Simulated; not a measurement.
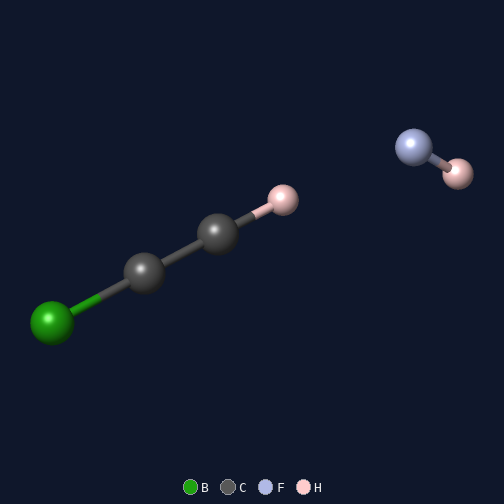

The computed structure is the end point of a PBE0-D4/def2-TZVP optimisation. No frequency run is at hand to confirm it as a minimum. Level of theory: RKS PBE0-D4/def2-TZVPP.

Give the HOMO energy (Kohn–Sham orbital) at this level.

Answer. −6.36 eV.

Give the HOMO–LUMO gap at this level.

Answer. 3.89 eV.

The PBE0-D4/def2-TZVPP run behind this (6 atoms in its input) took 1.4 s (wall time) on 2 threads of Arm Neoverse V1. The host was shared, so the time is rough. The program was a development build.
